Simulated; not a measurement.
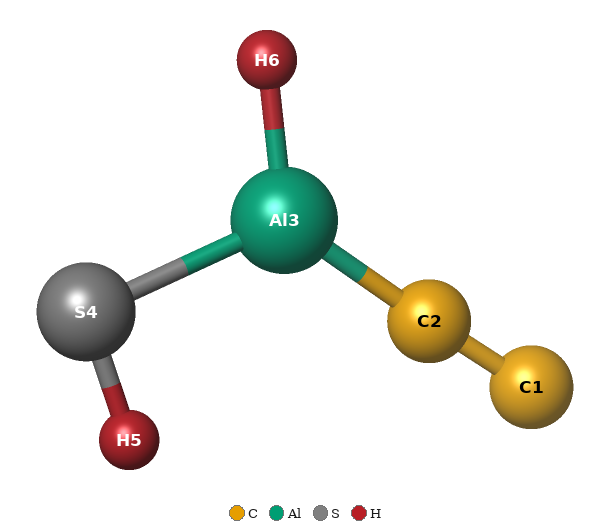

Charge −1, singlet. Computed geometry: PBE-D4/def2-SVPD optimisation. No frequency run is at hand to confirm it as a minimum.

Which atoms are bonded, and how long are the bonds?

```csv
bond,length (Å)
C1–C2,1.275
C2–Al3,1.848
Al3–S4,2.268
Al3–H6,1.611
S4–H5,1.364
```

Time and hardware: the run behind this (6 atoms in its input) took 10 s of wall time on 2 threads of Intel Xeon 6975P-C. The host was shared with other jobs. The program was a development build.
